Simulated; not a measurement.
**GaH3···NH3: density, localisation and related maps**

Input

```
crystal:
  periodic: [false, false, false]
  atoms:
    - { symbol: Ga, position_ang: [0.0, 0.0, 0.0] }
    - { symbol: "N", position_ang: [0.0, 0.0, 2.28] }
    - { symbol: H, position_ang: [-0.877, -0.2713, 2.81] }
    - { symbol: H, position_ang: [0.877, 0.2713, 2.81] }
    - { symbol: H, position_ang: [1.3596, 0.0, -0.785] }
    - { symbol: H, position_ang: [-1.3596, 0.0, -0.785] }
    - { symbol: H, position_ang: [-0.2339, 1.7591, 0.5897] }
    - { symbol: H, position_ang: [-0.1834, 1.3794, 1.5756] }
basis:
  gaussian: { orbitals: def2-SVP }
hamiltonian:
  xc: pbe0
  dispersion: d4
relax:
  f_tol: 0.15
  max_steps: 25
  restrain:
    - { distance: [0, 6], at: 1.57, k: 30.0 }
    - { distance: [7, 1], at: 1.06, k: 30.0 }
    - { distance: [0, 1], at: 3.13, k: 30.0 }
    - { distance: [7, 6], at: 1.86, k: 30.0 }
output:
  orbitals: {}
```

Run with:

```sh
dft run input.yaml --threads 1 --pin off --max-ram 2048MiB --backend cpu --events-out ev --progress --plain --runs-dir out
```

The fields are those of the run's last geometry, not of the input's.

Not at a stationary point (largest force 1.1 eV/Å).

Method: RKS PBE0-D4/def2-SVP.

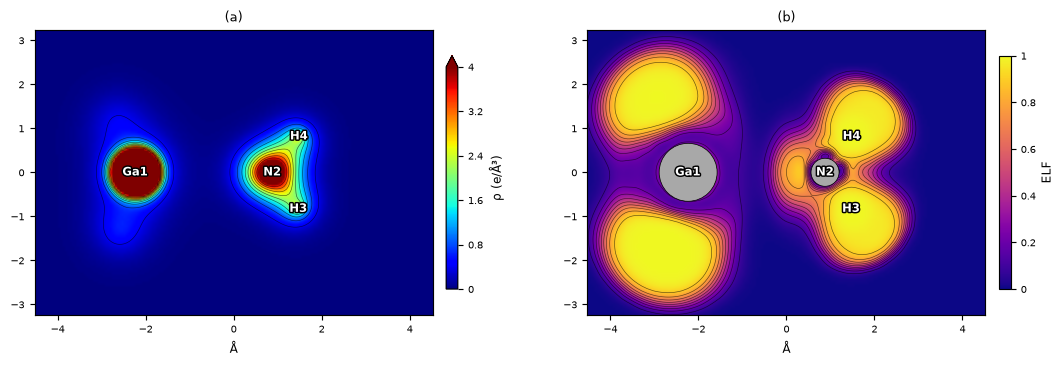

Figure 1. (a) electron density; (b) ELF on the plane of atoms H3, N2 and H4. Grey discs cover the atomic cores in the ELF map.

> Interpret the plot.

- The section cuts through Ga, N and H sites.
- N–H (1.02 Å): ρ at the midpoint is about 2.8 e/Å³; the ELF climbs to about 1 towards the hydrogen, as it does in any bond to H (an ordinary covalent bond to hydrogen).

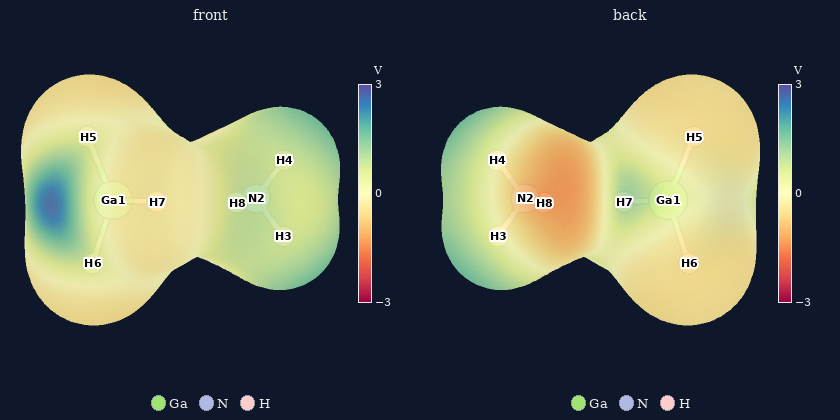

Figure 2. The electrostatic potential painted on the density surface at 0.002 e/bohr³, seen from the front and from behind; the colour scale runs from red (negative) to blue (positive).

> Describe the electrostatic potential map.

The most negative region (about −1.4 V, or −32 kcal/mol for a unit charge) lies over N2, the most positive (about +2.5 V, or +58 kcal/mol for a unit charge) over Ga1. N2 is a likely acceptor of a hydrogen bond.

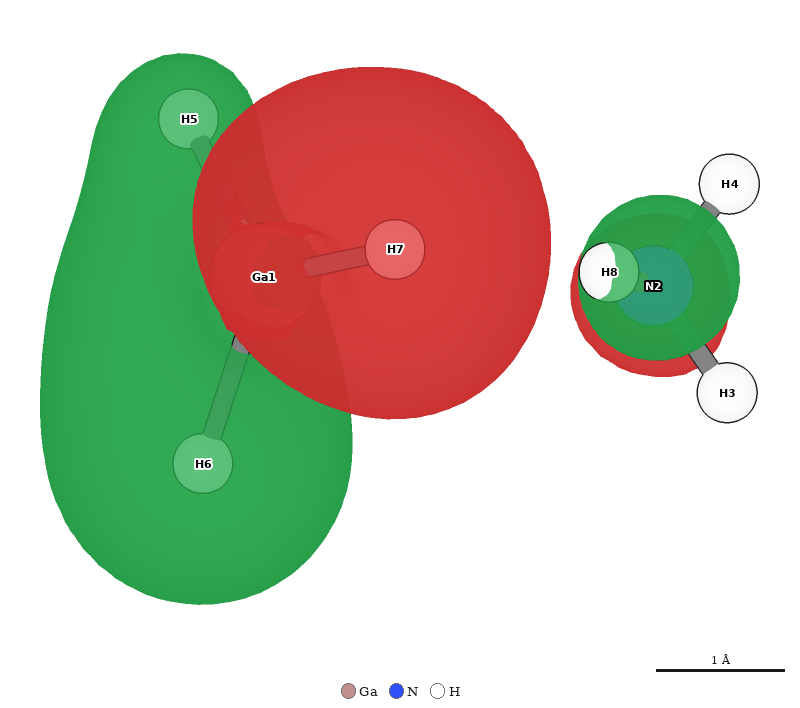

Figure 3. The HOMO−1 at ±0.08 Å⁻³ᐟ² (green and red are the two phases), seen across its widest extent.

> What is the character of this orbital?

Its weight (Hirshfeld) is mainly on Ga1 (about 35 %), H7 (about 35 %) and H6 (about 20 %). Its energy is −8.22 eV.

The PBE0-D4/def2-SVP relaxation behind this (8 atoms in its input) needed 26 s on one thread of Intel Xeon Platinum 8259CL (Skylake/Cascade Lake), with a peak memory of 0.19 GiB. The host was shared with other jobs. The program was a development build.
